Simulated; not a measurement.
Molecular dynamics, with input and output: BSiNH7OF (part 1 of 5)

System: BSiNH7OF.
Method: RKS revPBE/def2-SVP.

It belongs to a series of runs on one base structure; here: dynamics from the highest image of the converged band. Figures and captions count atoms from 1; the log counts them from 0 in places.

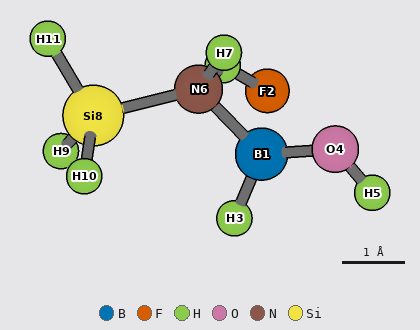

Fig. 1: The starting structure (ball-and-stick view, seen at a tilt; atoms are numbered from 1 in the order of the input).

Input file:
```yaml
crystal:
  periodic: [false, false, false]
  atoms:
    - { symbol: B, position_ang: [-0.163044, 0.352839, 0.137882] }
    - { symbol: F, position_ang: [-0.421058, -0.555137, 1.700656] }
    - { symbol: H, position_ang: [0.93886, -0.037952, -0.211231] }
    - { symbol: O, position_ang: [-1.294138, 0.218751, -0.653515] }
    - { symbol: H, position_ang: [-1.213894, -0.534391, -1.262101] }
    - { symbol: "N", position_ang: [-0.21442, 1.619831, 1.042884] }
    - { symbol: H, position_ang: [-1.10405, 2.121688, 0.906915] }
    - { symbol: Si, position_ang: [1.222205, 2.678094, 1.243583] }
    - { symbol: H, position_ang: [2.348957, 1.825151, 1.7416] }
    - { symbol: H, position_ang: [1.606805, 3.335704, -0.053244] }
    - { symbol: H, position_ang: [0.880687, 3.739182, 2.251947] }
    - { symbol: H, position_ang: [-0.38651, 0.58924, 1.845225] }
basis:
  gaussian: { orbitals: def2-SVP }
hamiltonian:
  xc: revpbe
md:
  timestep: 0.5
  n_steps: 200
  ensemble: nve
  temperature: 100.0
  initial_velocities: maxwell_boltzmann
  seed: 4372
```

Machine: 4 threads of Arm Neoverse V2, 24 GiB of memory available, shared host.

Launched with:
```bash
dft run input.yaml --threads 4 --pin off --max-ram 5120MiB --backend cpu --events-out ev --progress --plain --runs-dir out
```

The program's output:
```
Engine: dft, aarch64-unknown-linux-gnu
Functional definition: revPBE
  parameter kappa = 1.245
  parameter beta = 0.06672455060314922
  exchange = pbe_x(kappa = kappa, mu = beta*pi^2/3)
  correlation = pbe_c(beta = beta)
1219 factors; their error is unknown
mean field evaluation 1: about -14903.3177 eV, gradient 7.0e1 eV
mean field evaluation 2: about -14878.7840 eV, gradient 1.3e2 eV
mean field evaluation 4: about -14912.2630 eV, gradient 1.1e1 eV
mean field evaluation 8: about -14912.4526 eV, gradient 2.6e-1 eV
mean field evaluation 16: about -14912.3844 eV, gradient 1.2e-4 eV
mean field -14912.38435985 eV, -548.0200172473 hartree, gradient 2.0e-5 eV, S^2 0.000000; 0 other end points of the search recorded, 0 dependent functions left out
the calculation of the forces begins
reference -14912.38440474 eV, -548.0200188970 hartree; 25, 25 occupied and 84, 84 virtual orbitals, 1219 factors
md step     0: t =     0.00 fs  T =   100.0 K  F+E_penalty+E_count = -14912.38435985 eV  E_kin = 0.129260 eV  conserved = -14912.25509985 eV  (28 SCF iters)
these checks for a lower state are left out or cut short: starts, cluster_reference, orbital_swaps, neighbouring_geometries, increment
1219 factors; their error is unknown
mean field -14912.38268341 eV, -548.0199556395 hartree, gradient 1.2e-5 eV, S^2 0.000000; 0 other end points of the search recorded, 0 dependent functions left out
the calculation of the forces begins
reference -14912.38272829 eV, -548.0199572886 hartree; 25, 25 occupied and 84, 84 virtual orbitals, 1219 factors
md step     1: t =     0.50 fs  T =    98.7 K  F+E_penalty+E_count = -14912.38268341 eV  E_kin = 0.127601 eV  conserved = -14912.25508218 eV  (32 SCF iters)
[... from here on the SCF iterations and repeated set-up lines of each step are left out, up to the last step ...]
md step     2: t =     1.00 fs  T =    95.1 K  F+E_penalty+E_count = -14912.37793358 eV  E_kin = 0.122897 eV  conserved = -14912.25503685 eV  (32 SCF iters)
md step     3: t =     1.50 fs  T =    89.6 K  F+E_penalty+E_count = -14912.37081876 eV  E_kin = 0.115842 eV  conserved = -14912.25497710 eV  (32 SCF iters)
md step     4: t =     2.00 fs  T =    83.1 K  F+E_penalty+E_count = -14912.36227693 eV  E_kin = 0.107359 eV  conserved = -14912.25491822 eV  (32 SCF iters)
md step     5: t =     2.50 fs  T =    76.1 K  F+E_penalty+E_count = -14912.35323579 eV  E_kin = 0.098363 eV  conserved = -14912.25487252 eV  (32 SCF iters)
md step     6: t =     3.00 fs  T =    69.3 K  F+E_penalty+E_count = -14912.34441995 eV  E_kin = 0.089574 eV  conserved = -14912.25484567 eV  (32 SCF iters)
md step     7: t =     3.50 fs  T =    63.0 K  F+E_penalty+E_count = -14912.33626027 eV  E_kin = 0.081424 eV  conserved = -14912.25483612 eV  (32 SCF iters)
md step     8: t =     4.00 fs  T =    57.3 K  F+E_penalty+E_count = -14912.32891679 eV  E_kin = 0.074080 eV  conserved = -14912.25483682 eV  (31 SCF iters)
md step     9: t =     4.50 fs  T =    52.3 K  F+E_penalty+E_count = -14912.32238898 eV  E_kin = 0.067550 eV  conserved = -14912.25483861 eV  (32 SCF iters)
md step    10: t =     5.00 fs  T =    47.8 K  F+E_penalty+E_count = -14912.31665958 eV  E_kin = 0.061826 eV  conserved = -14912.25483397 eV  (32 SCF iters)
md step    11: t =     5.50 fs  T =    44.1 K  F+E_penalty+E_count = -14912.31181049 eV  E_kin = 0.056990 eV  conserved = -14912.25482053 eV  (32 SCF iters)
md step    12: t =     6.00 fs  T =    41.2 K  F+E_penalty+E_count = -14912.30805742 eV  E_kin = 0.053255 eV  conserved = -14912.25480263 eV  (31 SCF iters)
md step    13: t =     6.50 fs  T =    39.4 K  F+E_penalty+E_count = -14912.30568017 eV  E_kin = 0.050890 eV  conserved = -14912.25478989 eV  (31 SCF iters)
md step    14: t =     7.00 fs  T =    38.7 K  F+E_penalty+E_count = -14912.30487210 eV  E_kin = 0.050079 eV  conserved = -14912.25479274 eV  (32 SCF iters)
md step    15: t =     7.50 fs  T =    39.3 K  F+E_penalty+E_count = -14912.30558071 eV  E_kin = 0.050764 eV  conserved = -14912.25481623 eV  (32 SCF iters)
md step    16: t =     8.00 fs  T =    40.7 K  F+E_penalty+E_count = -14912.30743105 eV  E_kin = 0.052575 eV  conserved = -14912.25485626 eV  (32 SCF iters)
md step    17: t =     8.50 fs  T =    42.5 K  F+E_penalty+E_count = -14912.30979141 eV  E_kin = 0.054891 eV  conserved = -14912.25490017 eV  (29 SCF iters)
md step    18: t =     9.00 fs  T =    44.1 K  F+E_penalty+E_count = -14912.31196920 eV  E_kin = 0.057036 eV  conserved = -14912.25493345 eV  (32 SCF iters)
md step    19: t =     9.50 fs  T =    45.3 K  F+E_penalty+E_count = -14912.31344566 eV  E_kin = 0.058502 eV  conserved = -14912.25494322 eV  (32 SCF iters)
md step    20: t =    10.00 fs  T =    45.7 K  F+E_penalty+E_count = -14912.31405410 eV  E_kin = 0.059126 eV  conserved = -14912.25492829 eV  (32 SCF iters)
md step    21: t =    10.50 fs  T =    45.7 K  F+E_penalty+E_count = -14912.31401197 eV  E_kin = 0.059117 eV  conserved = -14912.25489542 eV  (32 SCF iters)
md step    22: t =    11.00 fs  T =    45.6 K  F+E_penalty+E_count = -14912.31381992 eV  E_kin = 0.058963 eV  conserved = -14912.25485644 eV  (32 SCF iters)
md step    23: t =    11.50 fs  T =    45.8 K  F+E_penalty+E_count = -14912.31408021 eV  E_kin = 0.059257 eV  conserved = -14912.25482275 eV  (32 SCF iters)
md step    24: t =    12.00 fs  T =    46.8 K  F+E_penalty+E_count = -14912.31531633 eV  E_kin = 0.060514 eV  conserved = -14912.25480187 eV  (32 SCF iters)
md step    25: t =    12.50 fs  T =    48.8 K  F+E_penalty+E_count = -14912.31785362 eV  E_kin = 0.063058 eV  conserved = -14912.25479578 eV  (32 SCF iters)
md step    26: t =    13.00 fs  T =    51.8 K  F+E_penalty+E_count = -14912.32178619 eV  E_kin = 0.066984 eV  conserved = -14912.25480176 eV  (32 SCF iters)
md step    27: t =    13.50 fs  T =    55.9 K  F+E_penalty+E_count = -14912.32701925 eV  E_kin = 0.072205 eV  conserved = -14912.25481396 eV  (32 SCF iters)
md step    28: t =    14.00 fs  T =    60.8 K  F+E_penalty+E_count = -14912.33335965 eV  E_kin = 0.078534 eV  conserved = -14912.25482596 eV  (32 SCF iters)
md step    29: t =    14.50 fs  T =    66.4 K  F+E_penalty+E_count = -14912.34061836 eV  E_kin = 0.085786 eV  conserved = -14912.25483221 eV  (32 SCF iters)
md step    30: t =    15.00 fs  T =    72.6 K  F+E_penalty+E_count = -14912.34869350 eV  E_kin = 0.093862 eV  conserved = -14912.25483162 eV  (32 SCF iters)
md step    31: t =    15.50 fs  T =    79.5 K  F+E_penalty+E_count = -14912.35759582 eV  E_kin = 0.102769 eV  conserved = -14912.25482688 eV  (32 SCF iters)
md step    32: t =    16.00 fs  T =    87.1 K  F+E_penalty+E_count = -14912.36740291 eV  E_kin = 0.112577 eV  conserved = -14912.25482578 eV  (32 SCF iters)
md step    33: t =    16.50 fs  T =    95.4 K  F+E_penalty+E_count = -14912.37814213 eV  E_kin = 0.123304 eV  conserved = -14912.25483795 eV  (32 SCF iters)
md step    34: t =    17.00 fs  T =   104.3 K  F+E_penalty+E_count = -14912.38964794 eV  E_kin = 0.134778 eV  conserved = -14912.25487034 eV  (32 SCF iters)
md step    35: t =    17.50 fs  T =   113.4 K  F+E_penalty+E_count = -14912.40146246 eV  E_kin = 0.146539 eV  conserved = -14912.25492356 eV  (32 SCF iters)
md step    36: t =    18.00 fs  T =   122.1 K  F+E_penalty+E_count = -14912.41283790 eV  E_kin = 0.157847 eV  conserved = -14912.25499042 eV  (29 SCF iters)
md step    37: t =    18.50 fs  T =   129.8 K  F+E_penalty+E_count = -14912.42285706 eV  E_kin = 0.167798 eV  conserved = -14912.25505884 eV  (32 SCF iters)
md step    38: t =    19.00 fs  T =   135.8 K  F+E_penalty+E_count = -14912.43063217 eV  E_kin = 0.175517 eV  conserved = -14912.25511517 eV  (32 SCF iters)
md step    39: t =    19.50 fs  T =   139.5 K  F+E_penalty+E_count = -14912.43552619 eV  E_kin = 0.180380 eV  conserved = -14912.25514637 eV  (32 SCF iters)
md step    40: t =    20.00 fs  T =   141.0 K  F+E_penalty+E_count = -14912.43736078 eV  E_kin = 0.182221 eV  conserved = -14912.25513942 eV  (32 SCF iters)
md step    41: t =    20.50 fs  T =   140.4 K  F+E_penalty+E_count = -14912.43660955 eV  E_kin = 0.181528 eV  conserved = -14912.25508150 eV  (32 SCF iters)
md step    42: t =    21.00 fs  T =   138.9 K  F+E_penalty+E_count = -14912.43456488 eV  E_kin = 0.179599 eV  conserved = -14912.25496539 eV  (32 SCF iters)
md step    43: t =    21.50 fs  T =   138.2 K  F+E_penalty+E_count = -14912.43339442 eV  E_kin = 0.178594 eV  conserved = -14912.25480067 eV  (32 SCF iters)
md step    44: t =    22.00 fs  T =   140.3 K  F+E_penalty+E_count = -14912.43592157 eV  E_kin = 0.181294 eV  conserved = -14912.25462721 eV  (32 SCF iters)
md step    45: t =    22.50 fs  T =   147.3 K  F+E_penalty+E_count = -14912.44497186 eV  E_kin = 0.190460 eV  conserved = -14912.25451174 eV  (32 SCF iters)
md step    46: t =    23.00 fs  T =   160.8 K  F+E_penalty+E_count = -14912.46235526 eV  E_kin = 0.207835 eV  conserved = -14912.25452054 eV  (32 SCF iters)
md step    47: t =    23.50 fs  T =   180.4 K  F+E_penalty+E_count = -14912.48790366 eV  E_kin = 0.233226 eV  conserved = -14912.25467765 eV  (32 SCF iters)
md step    48: t =    24.00 fs  T =   204.4 K  F+E_penalty+E_count = -14912.51916881 eV  E_kin = 0.264230 eV  conserved = -14912.25493920 eV  (31 SCF iters)
md step    49: t =    24.50 fs  T =   229.7 K  F+E_penalty+E_count = -14912.55212277 eV  E_kin = 0.296912 eV  conserved = -14912.25521097 eV  (32 SCF iters)
md step    50: t =    25.00 fs  T =   253.1 K  F+E_penalty+E_count = -14912.58259330 eV  E_kin = 0.327196 eV  conserved = -14912.25539751 eV  (32 SCF iters)
md step    51: t =    25.50 fs  T =   272.5 K  F+E_penalty+E_count = -14912.60771548 eV  E_kin = 0.352269 eV  conserved = -14912.25544668 eV  (32 SCF iters)
md step    52: t =    26.00 fs  T =   287.3 K  F+E_penalty+E_count = -14912.62674274 eV  E_kin = 0.371380 eV  conserved = -14912.25536236 eV  (31 SCF iters)
md step    53: t =    26.50 fs  T =   298.5 K  F+E_penalty+E_count = -14912.64101231 eV  E_kin = 0.385824 eV  conserved = -14912.25518826 eV  (31 SCF iters)
md step    54: t =    27.00 fs  T =   308.1 K  F+E_penalty+E_count = -14912.65329284 eV  E_kin = 0.398312 eV  conserved = -14912.25498042 eV  (31 SCF iters)
md step    55: t =    27.50 fs  T =   318.8 K  F+E_penalty+E_count = -14912.66691179 eV  E_kin = 0.412123 eV  conserved = -14912.25478929 eV  (29 SCF iters)
md step    56: t =    28.00 fs  T =   332.9 K  F+E_penalty+E_count = -14912.68495821 eV  E_kin = 0.430306 eV  conserved = -14912.25465183 eV  (31 SCF iters)
md step    57: t =    28.50 fs  T =   352.1 K  F+E_penalty+E_count = -14912.70967766 eV  E_kin = 0.455082 eV  conserved = -14912.25459553 eV  (31 SCF iters)
md step    58: t =    29.00 fs  T =   377.1 K  F+E_penalty+E_count = -14912.74202727 eV  E_kin = 0.487386 eV  conserved = -14912.25464176 eV  (31 SCF iters)
md step    59: t =    29.50 fs  T =   407.3 K  F+E_penalty+E_count = -14912.78134487 eV  E_kin = 0.526540 eV  conserved = -14912.25480441 eV  (31 SCF iters)
md step    60: t =    30.00 fs  T =   441.0 K  F+E_penalty+E_count = -14912.82516386 eV  E_kin = 0.570085 eV  conserved = -14912.25507925 eV  (31 SCF iters)
md step    61: t =    30.50 fs  T =   474.9 K  F+E_penalty+E_count = -14912.86933735 eV  E_kin = 0.613912 eV  conserved = -14912.25542544 eV  (31 SCF iters)
md step    62: t =    31.00 fs  T =   505.2 K  F+E_penalty+E_count = -14912.90873716 eV  E_kin = 0.652988 eV  conserved = -14912.25574960 eV  (30 SCF iters)
md step    63: t =    31.50 fs  T =   528.3 K  F+E_penalty+E_count = -14912.93873323 eV  E_kin = 0.682820 eV  conserved = -14912.25591372 eV  (30 SCF iters)
md step    64: t =    32.00 fs  T =   542.7 K  F+E_penalty+E_count = -14912.95726842 eV  E_kin = 0.701473 eV  conserved = -14912.25579581 eV  (30 SCF iters)
md step    65: t =    32.50 fs  T =   550.2 K  F+E_penalty+E_count = -14912.96657441 eV  E_kin = 0.711175 eV  conserved = -14912.25539961 eV  (30 SCF iters)
md step    66: t =    33.00 fs  T =   555.5 K  F+E_penalty+E_count = -14912.97294044 eV  E_kin = 0.718010 eV  conserved = -14912.25493058 eV  (29 SCF iters)
md step    67: t =    33.50 fs  T =   563.9 K  F+E_penalty+E_count = -14912.98356680 eV  E_kin = 0.728859 eV  conserved = -14912.25470782 eV  (30 SCF iters)
md step    68: t =    34.00 fs  T =   577.9 K  F+E_penalty+E_count = -14913.00190077 eV  E_kin = 0.746984 eV  conserved = -14912.25491653 eV  (29 SCF iters)
md step    69: t =    34.50 fs  T =   595.3 K  F+E_penalty+E_count = -14913.02497858 eV  E_kin = 0.769541 eV  conserved = -14912.25543761 eV  (30 SCF iters)
md step    70: t =    35.00 fs  T =   610.5 K  F+E_penalty+E_count = -14913.04512884 eV  E_kin = 0.789171 eV  conserved = -14912.25595793 eV  (30 SCF iters)
md step    71: t =    35.50 fs  T =   617.6 K  F+E_penalty+E_count = -14913.05453925 eV  E_kin = 0.798314 eV  conserved = -14912.25622551 eV  (30 SCF iters)
md step    72: t =    36.00 fs  T =   613.4 K  F+E_penalty+E_count = -14913.04907129 eV  E_kin = 0.792882 eV  conserved = -14912.25618957 eV  (30 SCF iters)
md step    73: t =    36.50 fs  T =   598.2 K  F+E_penalty+E_count = -14913.02921902 eV  E_kin = 0.773271 eV  conserved = -14912.25594786 eV  (29 SCF iters)
md step    74: t =    37.00 fs  T =   574.9 K  F+E_penalty+E_count = -14912.99876872 eV  E_kin = 0.743133 eV  conserved = -14912.25563529 eV  (30 SCF iters)
md step    75: t =    37.50 fs  T =   547.3 K  F+E_penalty+E_count = -14912.96278012 eV  E_kin = 0.707432 eV  conserved = -14912.25534806 eV  (30 SCF iters)
md step    76: t =    38.00 fs  T =   519.0 K  F+E_penalty+E_count = -14912.92603984 eV  E_kin = 0.670908 eV  conserved = -14912.25513151 eV  (32 SCF iters)
md step    77: t =    38.50 fs  T =   493.0 K  F+E_penalty+E_count = -14912.89225316 eV  E_kin = 0.637253 eV  conserved = -14912.25500038 eV  (32 SCF iters)
md step    78: t =    39.00 fs  T =   471.0 K  F+E_penalty+E_count = -14912.86373588 eV  E_kin = 0.608777 eV  conserved = -14912.25495919 eV  (31 SCF iters)
md step    79: t =    39.50 fs  T =   453.6 K  F+E_penalty+E_count = -14912.84131468 eV  E_kin = 0.586304 eV  conserved = -14912.25501069 eV  (31 SCF iters)
md step    80: t =    40.00 fs  T =   440.3 K  F+E_penalty+E_count = -14912.82432198 eV  E_kin = 0.569177 eV  conserved = -14912.25514469 eV  (30 SCF iters)
md step    81: t =    40.50 fs  T =   429.8 K  F+E_penalty+E_count = -14912.81081996 eV  E_kin = 0.555499 eV  conserved = -14912.25532095 eV  (29 SCF iters)
md step    82: t =    41.00 fs  T =   420.0 K  F+E_penalty+E_count = -14912.79831986 eV  E_kin = 0.542868 eV  conserved = -14912.25545208 eV  (30 SCF iters)
md step    83: t =    41.50 fs  T =   409.8 K  F+E_penalty+E_count = -14912.78518673 eV  E_kin = 0.529769 eV  conserved = -14912.25541799 eV  (29 SCF iters)
md step    84: t =    42.00 fs  T =   400.2 K  F+E_penalty+E_count = -14912.77243014 eV  E_kin = 0.517293 eV  conserved = -14912.25513760 eV  (30 SCF iters)
md step    85: t =    42.50 fs  T =   394.6 K  F+E_penalty+E_count = -14912.76476402 eV  E_kin = 0.510086 eV  conserved = -14912.25467764 eV  (28 SCF iters)
md step    86: t =    43.00 fs  T =   398.5 K  F+E_penalty+E_count = -14912.76938599 eV  E_kin = 0.515091 eV  conserved = -14912.25429510 eV  (27 SCF iters)
md step    87: t =    43.50 fs  T =   416.0 K  F+E_penalty+E_count = -14912.79204685 eV  E_kin = 0.537755 eV  conserved = -14912.25429169 eV  (28 SCF iters)
md step    88: t =    44.00 fs  T =   447.1 K  F+E_penalty+E_count = -14912.83264065 eV  E_kin = 0.577888 eV  conserved = -14912.25475236 eV  (28 SCF iters)
md step    89: t =    44.50 fs  T =   486.3 K  F+E_penalty+E_count = -14912.88401663 eV  E_kin = 0.628569 eV  conserved = -14912.25544741 eV  (28 SCF iters)
md step    90: t =    45.00 fs  T =   525.6 K  F+E_penalty+E_count = -14912.93536128 eV  E_kin = 0.679338 eV  conserved = -14912.25602336 eV  (29 SCF iters)
md step    91: t =    45.50 fs  T =   557.9 K  F+E_penalty+E_count = -14912.97745798 eV  E_kin = 0.721191 eV  conserved = -14912.25626699 eV  (29 SCF iters)
md step    92: t =    46.00 fs  T =   580.1 K  F+E_penalty+E_count = -14913.00602698 eV  E_kin = 0.749838 eV  conserved = -14912.25618851 eV  (29 SCF iters)
md step    93: t =    46.50 fs  T =   592.5 K  F+E_penalty+E_count = -14913.02178603 eV  E_kin = 0.765860 eV  conserved = -14912.25592651 eV  (29 SCF iters)
md step    94: t =    47.00 fs  T =   597.9 K  F+E_penalty+E_count = -14913.02847403 eV  E_kin = 0.772850 eV  conserved = -14912.25562371 eV  (29 SCF iters)
md step    95: t =    47.50 fs  T =   599.8 K  F+E_penalty+E_count = -14913.03065755 eV  E_kin = 0.775291 eV  conserved = -14912.25536703 eV  (31 SCF iters)
md step    96: t =    48.00 fs  T =   601.2 K  F+E_penalty+E_count = -14913.03228289 eV  E_kin = 0.777087 eV  conserved = -14912.25519595 eV  (30 SCF iters)
md step    97: t =    48.50 fs  T =   604.1 K  F+E_penalty+E_count = -14913.03597416 eV  E_kin = 0.780849 eV  conserved = -14912.25512548 eV  (29 SCF iters)
md step    98: t =    49.00 fs  T =   609.3 K  F+E_penalty+E_count = -14913.04272600 eV  E_kin = 0.787559 eV  conserved = -14912.25516712 eV  (30 SCF iters)
md step    99: t =    49.50 fs  T =   616.1 K  F+E_penalty+E_count = -14913.05172542 eV  E_kin = 0.796401 eV  conserved = -14912.25532464 eV  (29 SCF iters)
md step   100: t =    50.00 fs  T =   622.6 K  F+E_penalty+E_count = -14913.06035410 eV  E_kin = 0.804780 eV  conserved = -14912.25557400 eV  (29 SCF iters)
md step   101: t =    50.50 fs  T =   625.7 K  F+E_penalty+E_count = -14913.06465423 eV  E_kin = 0.808813 eV  conserved = -14912.25584095 eV  (30 SCF iters)
md step   102: t =    51.00 fs  T =   622.4 K  F+E_penalty+E_count = -14913.06055976 eV  E_kin = 0.804562 eV  conserved = -14912.25599770 eV  (30 SCF iters)
md step   103: t =    51.50 fs  T =   611.1 K  F+E_penalty+E_count = -14913.04586391 eV  E_kin = 0.789952 eV  conserved = -14912.25591205 eV  (30 SCF iters)
md step   104: t =    52.00 fs  T =   593.1 K  F+E_penalty+E_count = -14913.02214257 eV  E_kin = 0.766594 eV  conserved = -14912.25554882 eV  (30 SCF iters)
md step   105: t =    52.50 fs  T =   572.5 K  F+E_penalty+E_count = -14912.99510985 eV  E_kin = 0.740046 eV  conserved = -14912.25506398 eV  (30 SCF iters)
md step   106: t =    53.00 fs  T =   555.0 K  F+E_penalty+E_count = -14912.97215211 eV  E_kin = 0.717397 eV  conserved = -14912.25475541 eV  (30 SCF iters)
md step   107: t =    53.50 fs  T =   543.9 K  F+E_penalty+E_count = -14912.95789480 eV  E_kin = 0.703055 eV  conserved = -14912.25483963 eV  (30 SCF iters)
md step   108: t =    54.00 fs  T =   538.3 K  F+E_penalty+E_count = -14912.95106925 eV  E_kin = 0.695822 eV  conserved = -14912.25524763 eV  (31 SCF iters)
md step   109: t =    54.50 fs  T =   533.7 K  F+E_penalty+E_count = -14912.94549883 eV  E_kin = 0.689809 eV  conserved = -14912.25568942 eV  (31 SCF iters)
md step   110: t =    55.00 fs  T =   524.8 K  F+E_penalty+E_count = -14912.93431966 eV  E_kin = 0.678410 eV  conserved = -14912.25590922 eV  (31 SCF iters)
md step   111: t =    55.50 fs  T =   509.0 K  F+E_penalty+E_count = -14912.91384003 eV  E_kin = 0.657990 eV  conserved = -14912.25585010 eV  (31 SCF iters)
md step   112: t =    56.00 fs  T =   486.6 K  F+E_penalty+E_count = -14912.88457800 eV  E_kin = 0.628963 eV  conserved = -14912.25561483 eV  (31 SCF iters)
```

The revPBE/def2-SVP dynamics run behind this (12 atoms in its input) took 3.1 min of wall time on 4 threads of Arm Neoverse V2. The machine was shared, and the program was a development build.
